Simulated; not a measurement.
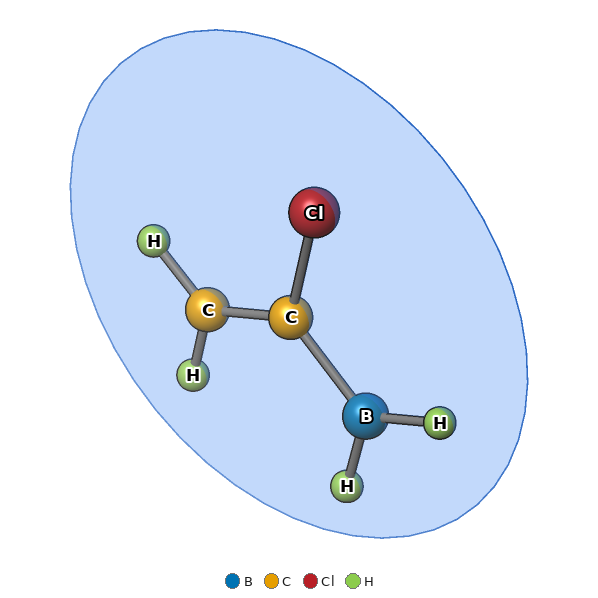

All proper rotation axes (lines) and mirror planes (discs) of the structure are drawn in. Distant atoms are faded towards the background colour. The geometry was computed by an optimisation with PBE0-D4/def2-TZVP. No frequency run is at hand to confirm it as a minimum.

Question: Name the symmetry elements and the point group.

Answer: It has 1 mirror plane. Point group Cs. The group has 2 operations. The geometry is achiral, and symmetry allows a dipole moment.

Time and hardware: the PBE0-D4/def2-TZVP run behind this (8 atoms in its input) took 22 s of wall time on 2 threads of Intel Xeon 6975P-C. The host was shared, so the time is rough. The program was a development build.
